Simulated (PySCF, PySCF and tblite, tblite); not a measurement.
# C₃H₈P₂: a path driven as pyramidal inversion, and NMR exchange

How fast is pyramidal inversion in C₃H₈P₂ (`CC(C)=PP`), and when do the exchanging lines merge?

Computed with tblite 0.8.0 (tight binding) and PySCF 2.14.0 (DFT, with response routines of our own); each step states its level. Atoms count from 0 throughout.

## 1. The starting structure

13 atoms, charge 0, multiplicity 1; geometry from: force field or distance geometry start.

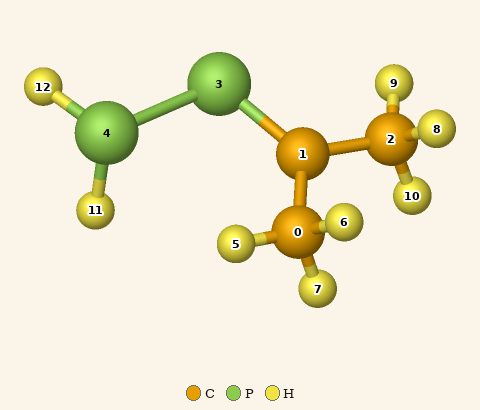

The starting geometry (carbon amber, phosphorus green, hydrogen yellow), atoms numbered.

## 2. GFN2-xTB relaxation, start minimum

What the job is given:

```
{"job": {"xc": "GFN2-xTB", "basis": "xTB", "kind": "relax"}, "charge": 0, "multiplicity": 1}
C     -0.294100    -1.240200    -0.306100
C     -0.349500     0.284300    -0.185600
C     -1.738900     0.849900    -0.400700
P      0.972700     1.388700     0.178300
P      2.717500     0.110500     0.431800
H      0.680600    -1.667500    -0.159900
H     -0.651100    -1.512700    -1.308100
H     -0.975500    -1.668200     0.438600
H     -2.081600     0.578600    -1.407300
H     -1.771700     1.941200    -0.303500
H     -2.437400     0.420300     0.329100
H      2.348200    -0.538900     1.629800
H      3.576400     1.054600     1.045800
```

Started as:

```bash
$ OMP_NUM_THREADS=1 python ens_run.py task.json out
```

The driver reads the study from task.json and runs its stages one after another.

Standard output:

```text
step      E/eV     max force
  0    -421.88447    2.073
  1    -421.97425    0.808
  2    -422.00904    0.641
  3    -422.02994    0.445
  4    -422.05283    0.367
  5    -422.06601    0.316
  6    -422.08042    0.301
  7    -422.08661    0.199
  8    -422.09010    0.175
  9    -422.09340    0.154
 10    -422.09772    0.209
 11    -422.10152    0.169
 12    -422.10358    0.103
 13    -422.10451    0.102
 14    -422.10532    0.096
 15    -422.10628    0.075
 16    -422.10718    0.074
 17    -422.10803    0.078
 18    -422.10902    0.124
 19    -422.11024    0.138
 20    -422.11139    0.104
 21    -422.11210    0.056
 22    -422.11245    0.049
 23    -422.11274    0.057
 24    -422.11310    0.065
 25    -422.11349    0.070
 26    -422.11385    0.051
 27    -422.11420    0.063
 28    -422.11463    0.074
 29    -422.11526    0.092
 30    -422.11606    0.102
 31    -422.11685    0.082
 32    -422.11746    0.073
 33    -422.11796    0.062
 34    -422.11852    0.096
 35    -422.11911    0.097
 36    -422.11950    0.056
 37    -422.11967    0.035
 38    -422.11979    0.036
 39    -422.11997    0.054
 40    -422.12029    0.074
 41    -422.12072    0.079
 42    -422.12107    0.054
 43    -422.12125    0.030
 44    -422.12138    0.051
 45    -422.12153    0.058
 46    -422.12172    0.049
 47    -422.12194    0.035
 48    -422.12211    0.028
 49    -422.12222    0.032
 50    -422.12235    0.028
 51    -422.12244    0.020
 52    -422.12249    0.017
 53    -422.12252    0.016
 54    -422.12254    0.016
 55    -422.12257    0.013
 56    -422.12259    0.013
 57    -422.12261    0.012
 58    -422.12263    0.011
 59    -422.12265    0.012
 60    -422.12268    0.013
 61    -422.12270    0.013
 62    -422.12273    0.016
 63    -422.12278    0.020
 64    -422.12288    0.029
 65    -422.12302    0.034
 66    -422.12317    0.032
 67    -422.12327    0.025
 68    -422.12330    0.019
 69    -422.12333    0.015
 70    -422.12337    0.016
 71    -422.12341    0.021
 72    -422.12346    0.018
 73    -422.12351    0.017
 74    -422.12355    0.018
 75    -422.12359    0.017
 76    -422.12363    0.015
 77    -422.12365    0.013
 78    -422.12367    0.012
 79    -422.12368    0.012
 80    -422.12370    0.011
 81    -422.12372    0.012
 82    -422.12374    0.012
 83    -422.12376    0.011
 84    -422.12378    0.012
 85    -422.12381    0.013
 86    -422.12384    0.016
 87    -422.12387    0.018
 88    -422.12391    0.017
 89    -422.12395    0.014
 90    -422.12399    0.013
 91    -422.12401    0.014
 92    -422.12402    0.005
 93    -422.12402    0.004
 94    -422.12403    0.004
 95    -422.12403    0.004
 96    -422.12404    0.007
 97    -422.12404    0.010
 98    -422.12406    0.010
 99    -422.12407    0.009
100    -422.12409    0.011
101    -422.12410    0.012
102    -422.12412    0.014
103    -422.12415    0.021
104    -422.12422    0.026
105    -422.12432    0.022
106    -422.12443    0.020
107    -422.12453    0.021
108    -422.12462    0.026
109    -422.12468    0.045
110    -422.12442    0.086
111    -422.12479    0.023
112    -422.12484    0.019
113    -422.12495    0.029
114    -422.12499    0.014
115    -422.12501    0.010
116    -422.12505    0.010
117    -422.12506    0.006
118    -422.12507    0.007
119    -422.12508    0.007
120    -422.12508    0.007
121    -422.12509    0.006
122    -422.12509    0.005
123    -422.12509    0.006
124    -422.12510    0.006
125    -422.12510    0.006
126    -422.12510    0.007
127    -422.12511    0.006
128    -422.12511    0.005
129    -422.12512    0.005
130    -422.12512    0.006
131    -422.12513    0.005
132    -422.12513    0.003
```

Gain 0.241 eV; displacement 0.25 Å root mean square.

## 3. Relaxed scan, inversion

What the job is given:

```
{"job": {"xc": "GFN2-xTB", "basis": "xTB", "coordinate": [["t", [12, 3, 11, 4], 0.3333333333333333], ["t", [3, 11, 12, 4], 0.3333333333333333], ["t", [11, 12, 3, 4], 0.3333333333333333]], "kind": "drive"}, "charge": 0, "multiplicity": 1}
C     -0.257130    -1.203476    -0.326690
C     -0.345990     0.280463    -0.186194
C     -1.699551     0.863669    -0.440790
P      0.898706     1.315465     0.292003
P      2.569210    -0.050587     0.497638
H      0.755303    -1.520822    -0.583011
H     -0.950271    -1.558560    -1.088472
H     -0.523029    -1.683708     0.617923
H     -2.003518     0.672146    -1.471123
H     -1.705854     1.937242    -0.268869
H     -2.440832     0.397472     0.209984
H      2.275143    -0.414167     1.812686
H      3.423426     0.965351     0.917188
```

Standard output:

```text
point  coordinate     E/eV
  0    -43.600     -421.95992
  1    -31.300     -421.52089
  2    -16.100     -421.05194
  3      0.000     -420.88036
  4     16.000     -421.04634
  5     31.300     -421.52466
  6     43.500     -421.95936
  7     52.700     -422.12137
```

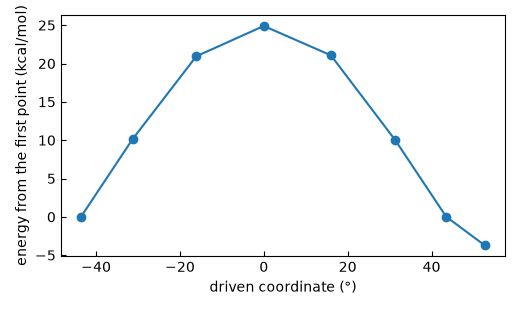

Energy along the scan.

## 4. Nudged elastic band, leg 1

The job, as its differences from that of step 3:

```diff
@@ -1,2 +1,2 @@
-{"job": {"xc": "GFN2-xTB", "basis": "xTB", "coordinate": [["t", [12, 3, 11, 4], 0.3333333333333333], ["t", [3, 11, 12, 4], 0.3333333333333333], ["t", [11, 12, 3, 4], 0.3333333333333333]], "kind": "drive"}, "charge": 0, "multiplicity": 1}
+{"job": {"xc": "GFN2-xTB", "basis": "xTB", "kind": "neb"}, "charge": 0, "multiplicity": 1}
 C     -0.257130    -1.203476    -0.326690
```

Standard output:

```text
image   E - E0 / eV
  0       0.0000
  1       0.0652
  2       1.2431
  3       0.2675
  4       0.0611
  5       0.0070
  6       0.0001
```

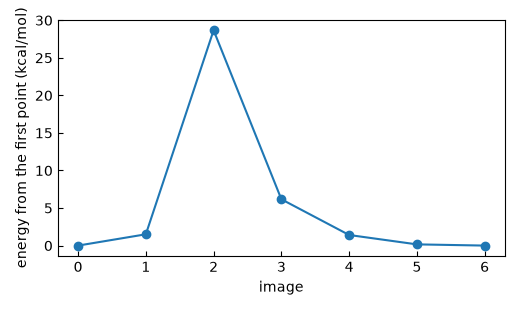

Energy along the band.

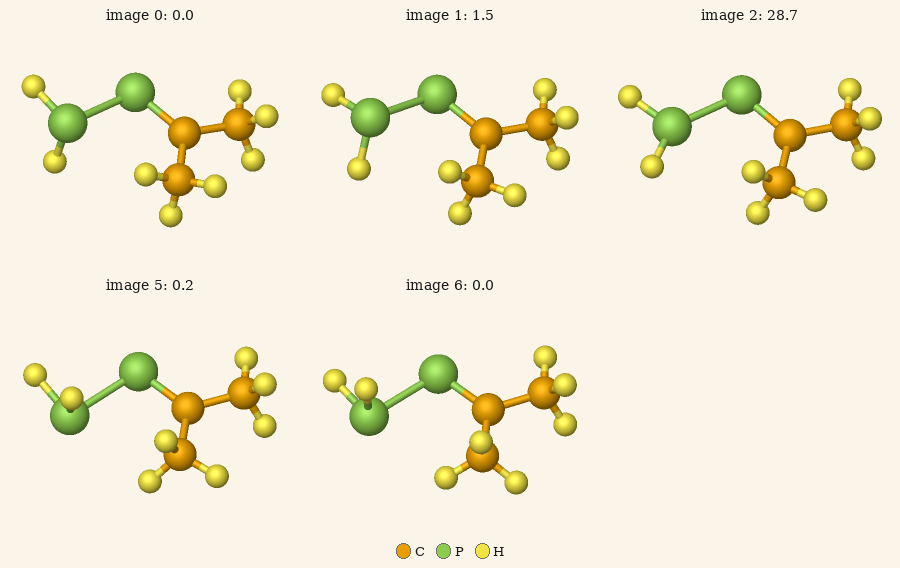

Images along the band, with energies in kcal/mol.

## 5. Saddle search, leg 1

What the job is given:

```
{"job": {"xc": "GFN2-xTB", "basis": "xTB", "kind": "saddle"}, "charge": 0, "multiplicity": 1}
C     -0.255369    -1.138550    -0.166729
C     -0.435498     0.344723    -0.144139
C     -1.759503     0.883780    -0.583590
P      0.770497     1.415049     0.371891
P      2.370837     0.189787     0.876243
H      0.675745    -1.402902    -0.678020
H     -1.084939    -1.634192    -0.666857
H     -0.175348    -1.528643     0.852177
H     -1.963890     0.588406    -1.614123
H     -1.782189     1.968618    -0.520485
H     -2.562989     0.483633     0.037555
H      2.772481    -1.098134     0.956717
H      3.430166     0.928426     1.279360
```

Standard output:

```text
step      E/eV     max force
  0    -420.88199   0.0495
  1    -420.88372   0.1425
  2    -420.88376   0.0354
  3    -420.88459   0.0526
  4    -420.88485   0.0394
  5    -420.88496   0.0077
  6    -420.88500   0.0079
  7    -420.88500   0.0000
lowest wavenumbers (cm-1): -776.5 91.3 142.0 145.4 194.2 283.0
```

Point group Cs; 1 imaginary mode, 776i cm⁻¹, carried by H11, H12, P4. Steps downhill from it reached both ends.

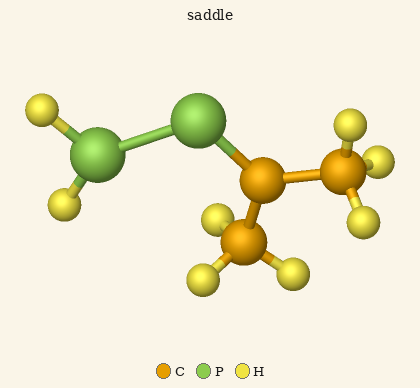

The saddle point.

## 6. DFT refinement, start: PBE0-D3(BJ)/def2-SVP

What the job is given:

```
{"job": {"xc": "PBE0", "basis": "def2-SVP", "kind": "refine"}, "charge": 0, "multiplicity": 1}
C     -0.257130    -1.203476    -0.326690
C     -0.345990     0.280463    -0.186194
C     -1.699551     0.863669    -0.440790
P      0.898706     1.315465     0.292003
P      2.569210    -0.050587     0.497638
H      0.755303    -1.520822    -0.583011
H     -0.950271    -1.558560    -1.088472
H     -0.523029    -1.683708     0.617923
H     -2.003518     0.672146    -1.471123
H     -1.705854     1.937242    -0.268869
H     -2.440832     0.397472     0.209984
H      2.275143    -0.414167     1.812686
H      3.423426     0.965351     0.917188
```

Standard output:

```text
step      E/eV     max force
  0    -21799.57816   1.0333
  1    -21799.65285   0.3551
  2    -21799.65599   0.3594
  3    -21799.63586   0.4703
  4    -21799.66163   0.0747
  5    -21799.66239   0.0513
  6    -21799.66270   0.0420
  7    -21799.66291   0.0288
  8    -21799.66261   0.1538
  9    -21799.66328   0.0181
 10    -21799.66339   0.0079
```

It took 85 s on 1 thread of Arm Neoverse V1, shared host; peak memory 0.56 GiB.

Relaxing gained 0.085 eV and moved the atoms by 0.12 Å on average (rms).

**DFT refinement, saddle of leg 1: PBE0-D3(BJ)/def2-SVP**

What the job is given:

```
{"job": {"xc": "PBE0", "basis": "def2-SVP", "kind": "refine"}, "charge": 0, "multiplicity": 1}
C     -0.262777    -1.145451    -0.173390
C     -0.439676     0.338290    -0.142174
C     -1.754323     0.888721    -0.596713
P      0.770436     1.400972     0.379593
P      2.370590     0.181571     0.897245
H      0.584448    -1.415199    -0.811254
H     -1.155471    -1.646305    -0.542184
H     -0.031993    -1.523255     0.827311
H     -1.953391     0.600201    -1.630240
H     -1.768853     1.973631    -0.530887
H     -2.567152     0.492211     0.014140
H      2.809261    -1.093525     0.978096
H      3.398901     0.948140     1.330458
```

Standard output:

```text
step      E/eV     max force
  0    -21798.39592   1.5546
  1    -21798.54340   0.6969
  2    -21798.58702   0.3435
  3    -21798.59567   0.1619
  4    -21798.59742   0.0525
  5    -21798.59760   0.0175
  6    -21798.59741   0.0864
  7    -21798.59778   0.0334
  8    -21798.59779   0.0714
  9    -21798.59787   0.0164
 10    -21798.59791   0.0193
 11    -21798.59800   0.0404
 12    -21798.59814   0.0347
 13    -21798.59827   0.0495
 14    -21798.59847   0.0472
 15    -21798.59865   0.0594
 16    -21798.59864   0.0983
 17    -21798.59863   0.0801
 18    -21798.59892   0.0555
 19    -21798.59869   0.0550
 20    -21798.59906   0.0206
 21    -21798.59708   0.0811
 22    -21798.59892   0.0340
 23    -21798.59910   0.0179
 24    -21798.59910   0.0185
```

Wall time 2.9 min (1 thread of Arm Neoverse V1, shared host); peak memory 0.57 GiB.

Diagnosis: The run ended before it met its thresholds. Numbers from the part that failed are no properties of the molecule.

(Part 1 of 2 ends here.)
